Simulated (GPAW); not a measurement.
# Property calculation of C2H6Sn

- system: C2H6Sn
- method: LDA (PW92)/sz(dzp), scalar-relativistic datasets (GPAW 26.7.0)

The geometry comes from this level: GFN2-xTB.

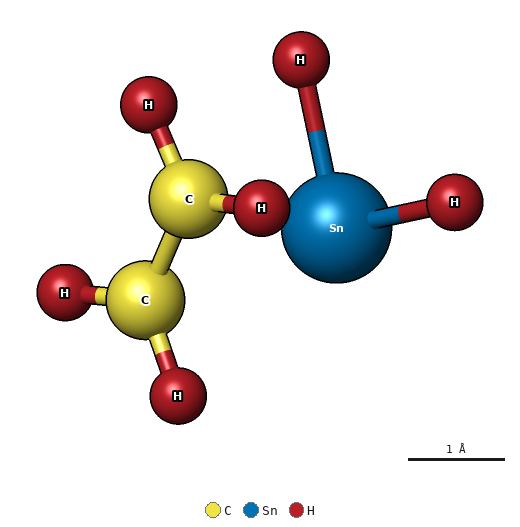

Figure 1. The structure as given in the input (ball-and-stick view, seen at a tilt). Sticks mark near contacts. Bond lengths as drawn: C–C 1.33 Å, C–H 1.07 to 1.08 Å and H–Sn 1.79 Å.

Input file (molecule.py):
```python
import numpy as np
from ase.io import read
from ase.units import Debye
from gpaw import GPAW

# Set up the molecule
system = read('molecule.xyz')
system.center(vacuum=4.5)

# DFT calculator
calc = GPAW(mode='lcao',
            basis='sz(dzp)',
            h=0.25,
            xc='LDA',
            symmetry='off',
            maxiter=100,
            txt='-')
system.calc = calc

energy = system.get_potential_energy()
print(f'Energy = {energy:.5f} eV')
forces = system.get_forces()
print('Forces (eV/Ang)')
for symbol, f in zip(system.symbols, forces):
    print(f'{symbol:2} {f[0]:9.4f} {f[1]:9.4f} {f[2]:9.4f}')
dipole = system.get_dipole_moment() / Debye
print(f'Dipole = {np.linalg.norm(dipole):.3f} D')
homo, lumo = calc.get_homo_lumo()
print(f'HOMO: {homo:.3f} eV')
print(f'LUMO = {lumo:.3f} eV')
print(f'Gap                     {lumo - homo:.3f} eV')
```

File molecule.xyz:
```
9

C     -0.599830     0.533270    -0.930800
C      0.640980     0.618430    -0.448890
Sn    -0.854380    -1.263370     1.120680
H     -0.842280    -0.123310    -1.751290
H     -1.368800     1.227780    -0.634240
H      1.435180    -0.004170    -0.819140
H      0.908920     1.345560     0.296610
H      0.709440    -2.084970     0.825520
H     -0.029230    -0.249220     2.341560
```

Run as:
```bash
python molecule.py > molecule.log
```

Log:
```
__  _  _
 | _ |_)|_||  |
 |__||  | ||/\| - 26.7.0

units:  Angstrom and eV
cores:  1
OpenMP: False

Versions:
  Python: 3.12.14
  ASE:    3.29.0
  Numpy:  2.5.5
  Scipy:  1.18.1
  Libxc:  7.0.0

        _gpaw.cpython-312-x86_64-linux-gnu.so

Input parameters:
  mode=LCAO(),
  basis={'default': 'sz(dzp)'},
  h=0.25,
  maxiter=100,
  symmetry=Symmetry(point_group=False, time_reversal=False),
  xc=XC(name='LDA')
         .----------------------------.
        /|                            |
       / |                            |
      /  |                            |
     /   |                            |
    /    |                            |
   /     |                            |
  /      |                            |
 *       |                            |
 |       |         H                  |
 |       |                            |
 |       |             H              |
 |       |       Sn H C               |
 |       |         C   H              |
 |       |        H                   |
 |       |                            |
 |       .----------------------------.
 |      /                            /
 |     /                            /
 |    /                            /
 |   /                            /
 |  /                            /
 | /                            /
 |/                            /
 *----------------------------*

Atoms  # Å, Bohr magnetons
|   | symbol |        x |        y |        z |    initial magnetic moments |
|---|--------|----------|----------|----------|-----------------------------|
| 0 |      C | 5.268970 | 7.118240 | 5.320490 | ( 0.0000,  0.0000,  0.0000) |
| 1 |      C | 6.509780 | 7.203400 | 5.802400 | ( 0.0000,  0.0000,  0.0000) |
| 2 |     Sn | 5.014420 | 5.321600 | 7.371970 | ( 0.0000,  0.0000,  0.0000) |
| 3 |      H | 5.026520 | 6.461660 | 4.500000 | ( 0.0000,  0.0000,  0.0000) |
| 4 |      H | 4.500000 | 7.812750 | 5.617050 | ( 0.0000,  0.0000,  0.0000) |
| 5 |      H | 7.303980 | 6.580800 | 5.432150 | ( 0.0000,  0.0000,  0.0000) |
| 6 |      H | 6.777720 | 7.930530 | 6.547900 | ( 0.0000,  0.0000,  0.0000) |
| 7 |      H | 6.578240 | 4.500000 | 7.076810 | ( 0.0000,  0.0000,  0.0000) |
| 8 |      H | 5.839570 | 6.335750 | 8.592850 | ( 0.0000,  0.0000,  0.0000) |

Unit cell  # Å
| periodic |         x |         y |         z |   lengths |    angles |
|----------|-----------|-----------|-----------|-----------|-----------|
|       no | 11.803980 |  0.000000 |  0.000000 | 11.803980 | 90.000000 |
|       no |  0.000000 | 12.430530 |  0.000000 | 12.430530 | 90.000000 |
|       no |  0.000000 |  0.000000 | 13.092850 | 13.092850 | 90.000000 |

Number of symmetries: 1
Symmetry operations  # r_c * U_cc + t_c -> r_c
|   | kind |            matrix            |
|---|------|------------------------------|
| 0 |  E   |  1, 0, 0,  0, 1, 0,  0, 0, 1 |

BZ-sampling:
  Number of BZ points: 1
  Number of IBZ points: 1

  Monkhorst-Pack size: [1, 1, 1]
  Monkhorst-Pack shift: [0, 0, 0]

K-points  # in reciprocal-cell coordinates
|   |                                coordinates |     weight |
|---|--------------------------------------------|------------|
| 0 | (  0.00000000,   0.00000000,   0.00000000) | 1.00000000 |

basis functions: 23
Spin-components: 1 (collinear spins)
Bands:           21
Projectors:      34
Spin-degeneracy: 2
Datatype:        <class 'float'>

  Storage: CPU
  Wave functions: 3_864 bytes (3_864 per core)

Parallelization:
  kpt:    1
  domain: 1
  band:   1

Density:
  Valence electrons: 28.0
  Components: 1
  Grid points: [48 48 52]
  Charge: 0.0  # |e|

Potential:
  Grid points: [48 48 52]

species:
  C:
    name:    Carbon
    Z:       6.0
    valence: 4
    core:    2
    charge:  0.0  # [|e|]
    file:    C.LDA.gz
    compensation charges:
      type: gauss
      rc: 0.20  # [Å]
      lmax: 2
    cutoffs:
      filter: 1.14  # [Å]
      core: 1.14  # [Å]
    projectors
    | kind |    occ | energy [eV] | rcut [Å] |
    |------|--------|-------------|----------|
    |   2s |  2.000 |     -13.639 |    0.635 |
    |   2p |  2.000 |      -5.414 |    0.635 |
    |    s |        |      13.573 |    0.635 |
    |    p |        |      21.797 |    0.635 |
    |    d |        |       0.000 |    0.635 |

    LCAO basis set for C:
      Name: sz(dzp)
      File: C.dzp.basis.gz
      Number of radial functions: 2
      Number of spherical harmonics: 4
        l=0, rc=5.5469 Bohr: 2s-sz confined orbital
        l=1, rc=6.6719 Bohr: 2p-sz confined orbital
      Number of RI-basis functions 0

  Sn:
    name:    Tin
    Z:       50.0
    valence: 14
    core:    36
    charge:  0.0  # [|e|]
    file:    Sn.LDA.gz
    compensation charges:
      type: gauss
      rc: 0.38  # [Å]
      lmax: 2
    cutoffs:
      filter: 2.23  # [Å]
      core: 2.35  # [Å]
    projectors
    | kind |    occ | energy [eV] | rcut [Å] |
    |------|--------|-------------|----------|
    |   5s |  2.000 |     -10.799 |    1.201 |
    |   5p |  2.000 |      -3.869 |    1.270 |
    |   4d | 10.000 |     -25.910 |    1.185 |
    |    s |        |      16.413 |    1.201 |
    |    p |        |      23.342 |    1.270 |
    |    d |        |       1.302 |    1.185 |

    LCAO basis set for Sn:
      Name: sz(dzp)
      File: Sn.dzp.basis.gz
      Number of radial functions: 3
      Number of spherical harmonics: 9
        l=0, rc=7.1250 Bohr: 5s-sz confined orbital
        l=1, rc=9.5469 Bohr: 5p-sz confined orbital
        l=2, rc=4.0625 Bohr: 4d-sz confined orbital
      Number of RI-basis functions 0

  H:
    name:    Hydrogen
    Z:       1.0
    valence: 1
    core:    0
    charge:  0.0  # [|e|]
    file:    H.LDA.gz
    compensation charges:
      type: gauss
      rc: 0.15  # [Å]
      lmax: 2
    cutoffs:
      filter: 0.85  # [Å]
      core: 0.53  # [Å]
    projectors
    | kind |    occ | energy [eV] | rcut [Å] |
    |------|--------|-------------|----------|
    |   1s |  1.000 |      -6.353 |    0.476 |
    |    s |        |      20.858 |    0.476 |
    |    p |        |       0.000 |    0.476 |

    LCAO basis set for H:
      Name: sz(dzp)
      File: H.dzp.basis.gz
      Number of radial functions: 1
      Number of spherical harmonics: 1
        l=0, rc=6.4219 Bohr: 1s-sz confined orbital
      Number of RI-basis functions 0

Reference energy: -169975.965636  # eV

eigensolver:
  <gpaw.new.lcao.eigensolver.LCAOEigensolver object at 0x7a845578d2b0>
density mixing:
  MSR1-Mixer
  Pratt-step length: 0.05
  Maximum mixing coefficient: 0.75
  Old densities: 10
  SVD Regularization: 0.005
  Good broyden scale: 1.0
  Trust region scale: 1.0
  Backstep threshold: 4.0
  History deletion threshold: 6.0
  Fourier metric: weight=20.0, sigma=0.015

occupation numbers:
  # Zero width

FastPoissonSolver using
    Stencil: 6*3+1=19 point O(h^6) finite-difference Laplacian
    FFT axes: []
    FST axes: [np.int64(0), np.int64(1), np.int64(2)]

xc functional:
  name: None
interpolation: tri-quintic # 5. degree polynomial

         .----------------------------.
        /|                            |
       / |                            |
      /  |                            |
     /   |                            |
    /    |                            |
   /     |                            |
  /      |                            |
 *       |                            |
 |       |         H                  |
 |       |                            |
 |       |             H              |
 |       |       Sn H C               |
 |       |         C   H              |
 |       |        H                   |
 |       |                            |
 |       .----------------------------.
 |      /                            /
 |     /                            /
 |    /                            /
 |   /                            /
 |  /                            /
 | /                            /
 |/                            /
 *----------------------------*

Atoms  # Å, Bohr magnetons
|   | symbol |        x |        y |        z |    initial magnetic moments |
|---|--------|----------|----------|----------|-----------------------------|
| 0 |      C | 5.268970 | 7.118240 | 5.320490 | ( 0.0000,  0.0000,  0.0000) |
| 1 |      C | 6.509780 | 7.203400 | 5.802400 | ( 0.0000,  0.0000,  0.0000) |
| 2 |     Sn | 5.014420 | 5.321600 | 7.371970 | ( 0.0000,  0.0000,  0.0000) |
| 3 |      H | 5.026520 | 6.461660 | 4.500000 | ( 0.0000,  0.0000,  0.0000) |
| 4 |      H | 4.500000 | 7.812750 | 5.617050 | ( 0.0000,  0.0000,  0.0000) |
| 5 |      H | 7.303980 | 6.580800 | 5.432150 | ( 0.0000,  0.0000,  0.0000) |
| 6 |      H | 6.777720 | 7.930530 | 6.547900 | ( 0.0000,  0.0000,  0.0000) |
| 7 |      H | 6.578240 | 4.500000 | 7.076810 | ( 0.0000,  0.0000,  0.0000) |
| 8 |      H | 5.839570 | 6.335750 | 8.592850 | ( 0.0000,  0.0000,  0.0000) |

Unit cell  # Å
| periodic |         x |         y |         z |   lengths |    angles |
|----------|-----------|-----------|-----------|-----------|-----------|
|       no | 11.803980 |  0.000000 |  0.000000 | 11.803980 | 90.000000 |
|       no |  0.000000 | 12.430530 |  0.000000 | 12.430530 | 90.000000 |
|       no |  0.000000 |  0.000000 | 13.092850 | 13.092850 | 90.000000 |

Number of symmetries: 1
Symmetry operations  # r_c * U_cc + t_c -> r_c
|   | kind |            matrix            |
|---|------|------------------------------|
| 0 |  E   |  1, 0, 0,  0, 1, 0,  0, 0, 1 |

BZ-sampling:
  Number of BZ points: 1
  Number of IBZ points: 1

  Monkhorst-Pack size: [1, 1, 1]
  Monkhorst-Pack shift: [0, 0, 0]

K-points  # in reciprocal-cell coordinates
|   |                                coordinates |     weight |
|---|--------------------------------------------|------------|
| 0 | (  0.00000000,   0.00000000,   0.00000000) | 1.00000000 |

basis functions: 23
Spin-components: 1 (collinear spins)
Bands:           21
Projectors:      34
Spin-degeneracy: 2
Datatype:        <class 'float'>

  Storage: CPU
  Wave functions: 3_864 bytes (3_864 per core)

Parallelization:
  kpt:    1
  domain: 1
  band:   1

Density:
  Valence electrons: 28.0
  Components: 1
  Grid points: [48 48 52]
  Charge: 0.0  # |e|

Potential:
  Grid points: [48 48 52]

species:
  C:
    name:    Carbon
    Z:       6.0
    valence: 4
    core:    2
    charge:  0.0  # [|e|]
    file:    C.LDA.gz
    compensation charges:
      type: gauss
      rc: 0.20  # [Å]
      lmax: 2
    cutoffs:
      filter: 1.14  # [Å]
      core: 1.14  # [Å]
    projectors
    | kind |    occ | energy [eV] | rcut [Å] |
    |------|--------|-------------|----------|
    |   2s |  2.000 |     -13.639 |    0.635 |
    |   2p |  2.000 |      -5.414 |    0.635 |
    |    s |        |      13.573 |    0.635 |
    |    p |        |      21.797 |    0.635 |
    |    d |        |       0.000 |    0.635 |

    LCAO basis set for C:
      Name: sz(dzp)
      File: C.dzp.basis.gz
      Number of radial functions: 2
      Number of spherical harmonics: 4
        l=0, rc=5.5469 Bohr: 2s-sz confined orbital
        l=1, rc=6.6719 Bohr: 2p-sz confined orbital
      Number of RI-basis functions 0

  Sn:
    name:    Tin
    Z:       50.0
    valence: 14
    core:    36
    charge:  0.0  # [|e|]
    file:    Sn.LDA.gz
    compensation charges:
      type: gauss
      rc: 0.38  # [Å]
      lmax: 2
    cutoffs:
      filter: 2.23  # [Å]
      core: 2.35  # [Å]
    projectors
    | kind |    occ | energy [eV] | rcut [Å] |
    |------|--------|-------------|----------|
    |   5s |  2.000 |     -10.799 |    1.201 |
    |   5p |  2.000 |      -3.869 |    1.270 |
    |   4d | 10.000 |     -25.910 |    1.185 |
    |    s |        |      16.413 |    1.201 |
    |    p |        |      23.342 |    1.270 |
    |    d |        |       1.302 |    1.185 |

    LCAO basis set for Sn:
      Name: sz(dzp)
      File: Sn.dzp.basis.gz
      Number of radial functions: 3
      Number of spherical harmonics: 9
        l=0, rc=7.1250 Bohr: 5s-sz confined orbital
        l=1, rc=9.5469 Bohr: 5p-sz confined orbital
        l=2, rc=4.0625 Bohr: 4d-sz confined orbital
      Number of RI-basis functions 0

  H:
    name:    Hydrogen
    Z:       1.0
    valence: 1
    core:    0
    charge:  0.0  # [|e|]
    file:    H.LDA.gz
    compensation charges:
      type: gauss
      rc: 0.15  # [Å]
      lmax: 2
    cutoffs:
      filter: 0.85  # [Å]
      core: 0.53  # [Å]
    projectors
    | kind |    occ | energy [eV] | rcut [Å] |
    |------|--------|-------------|----------|
    |   1s |  1.000 |      -6.353 |    0.476 |
    |    s |        |      20.858 |    0.476 |
    |    p |        |       0.000 |    0.476 |

    LCAO basis set for H:
      Name: sz(dzp)
      File: H.dzp.basis.gz
      Number of radial functions: 1
      Number of spherical harmonics: 1
        l=0, rc=6.4219 Bohr: 1s-sz confined orbital
      Number of RI-basis functions 0

Reference energy: -169975.965636  # eV

eigensolver:
  <gpaw.new.lcao.eigensolver.LCAOEigensolver object at 0x7a845564b830>
density mixing:
  MSR1-Mixer
  Pratt-step length: 0.05
  Maximum mixing coefficient: 0.75
  Old densities: 10
  SVD Regularization: 0.005
  Good broyden scale: 1.0
  Trust region scale: 1.0
  Backstep threshold: 4.0
  History deletion threshold: 6.0
  Fourier metric: weight=20.0, sigma=0.015

occupation numbers:
  # Zero width

FastPoissonSolver using
    Stencil: 6*3+1=19 point O(h^6) finite-difference Laplacian
    FFT axes: []
    FST axes: [np.int64(0), np.int64(1), np.int64(2)]

xc functional:
  name: None
interpolation: tri-quintic # 5. degree polynomial

Initialization done in: 3.686 s

convergence criteria:
- Maximum [total energy] change in last 3 cyles: 0.0005 eV / valence electron
- Maximum integral of absolute [dens]ity change: 0.0001 electrons / valence electron
- Maximum integral of absolute [eigenst]ate change: 4e-08 eV^2 / valence electron
maximum number of iterations: 100

SCF iterations
|iter     |     time |      energy | eigst |  dens |
|---------|----------|-------------|-------|-------|
|iter:   1| 00:00:04 |  -34.932283 |      c|       |
|iter:   2| 00:00:05 |  -34.860477 |      c| -1.07 |
|iter:   3| 00:00:05 |  -34.477674 |      c| -1.10 |
|iter:   4| 00:00:06 |  -34.473594 |      c| -1.75 |
|iter:   5| 00:00:06 |  -34.473938c|      c| -2.30 |
|iter:   6| 00:00:07 |  -34.473781c|      c| -2.79 |
|iter:   7| 00:00:07 |  -34.473769c|      c| -3.23 |
|iter:   8| 00:00:08 |  -34.473769c|      c| -4.20c|

Converged in 8 steps
SCF loop duration: 3.436 s (0.430 s/step)
Energy contributions relative to reference atoms: (reference = -169975.965636)

Energy contributions:
  Kinetic:          39.191086
  Coulomb:         -43.012082
  Zero:              0.694794
  External:          0.000000
  Xc:              -31.347566
  Entropy:           0.000000
  Spinorbit:         0.000000
  ----------------------------
  Free energy:     -34.473769
  Extrapolated:    -34.473769

dipole moment: (-0.217445, 0.010963, -0.119316)  # |e|*Ang

Fermi level: -4.845
Eigenvalues  # (at kpt = [0.000, 0.000, 0.000])
| band index |      eig [eV] | occ [0-2] |
|------------|---------------|-----------|
|          0 |       -25.651 |     2.000 |
|        ... |               |           |
|          6 |       -16.615 |     2.000 |
|          7 |       -13.955 |     2.000 |
|          8 |       -13.062 |     2.000 |
|          9 |       -12.666 |     2.000 |
|         10 |       -11.021 |     2.000 |
|         11 |        -9.624 |     2.000 |
|         12 |        -7.470 |     2.000 |
|         13 |        -6.138 |     2.000 |
|         14 |        -3.553 |     0.000 |
|         15 |        -2.745 |     0.000 |
|         16 |         0.265 |     0.000 |
|         17 |         1.962 |     0.000 |
|         18 |         3.182 |     0.000 |
|         19 |         3.836 |     0.000 |
|         20 |         4.402 |     0.000 |

Gap: 2.585 eV
Transition (v -> c):
  (s=0, k=0, n=13, [0.00, 0.00, 0.00]) -> (s=0, k=0, n=14, [0.00, 0.00, 0.00])
No difference between direct/indirect transitions
vacuum-level: 0.000  # V
Energy = -34.47377 eV

Forces  # eV/Ang
|        x |        y |        z |
|----------|----------|----------|
| -0.88550 | -0.98685 |  0.71953 |  # C    0
|  0.44608 | -0.27579 |  0.59570 |  # C    1
| -0.76589 |  0.47018 | -0.95506 |  # Sn   2
| -1.08217 | -2.81337 | -3.41342 |  # H    3
| -3.01741 |  3.07804 |  0.89538 |  # H    4
|  3.24048 | -3.02039 | -1.11076 |  # H    5
|  1.20217 |  3.41826 |  2.95658 |  # H    6
|  0.62390 | -0.89868 |  0.06031 |  # H    7
|  0.29595 |  0.34321 |  0.78966 |  # H    8

Force computation time: 0.110  # s
Forces (eV/Ang)
C    -0.8855   -0.9868    0.7195
C     0.4461   -0.2758    0.5957
Sn   -0.7659    0.4702   -0.9551
H    -1.0822   -2.8134   -3.4134
H    -3.0174    3.0780    0.8954
H     3.2405   -3.0204   -1.1108
H     1.2022    3.4183    2.9566
H     0.6239   -0.8987    0.0603
H     0.2960    0.3432    0.7897
Dipole = 1.193 D
HOMO: -6.138 eV
LUMO = -3.553 eV
Gap                     2.585 eV
```

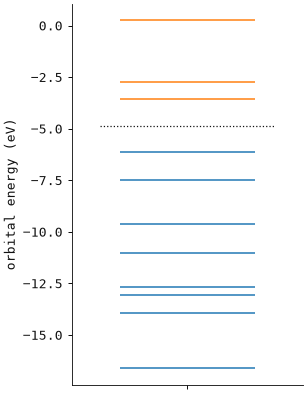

Figure 2. Orbital energies near the frontier; the dotted line parts filled from empty levels, and levels within 0.02 eV of each other stand side by side. Highest filled −6.14 eV, lowest empty −3.55 eV, 2.59 eV apart.

Key numbers:

```json
{"quantity": "outcome", "value": "converged"}
{"quantity": "energy relative to the program's reference atoms", "value": "−34.4738 eV"}
{"quantity": "basis functions", "value": "23"}
{"quantity": "largest force", "value": "4.677 eV/Å"}
{"quantity": "HOMO", "value": "−6.14 eV"}
{"quantity": "LUMO", "value": "−3.55 eV"}
{"quantity": "dipole moment", "value": "1.19 D"}
{"quantity": "hardware", "value": "1 thread of AMD EPYC (Zen 3), 192 GiB of memory available, shared host"}
{"quantity": "wall time", "value": "8.4 s"}
{"quantity": "peak memory", "value": "0.34 GiB"}
```

Notes:

On so coarse a grid the energy depends on the position of the molecule, which gives spurious forces.
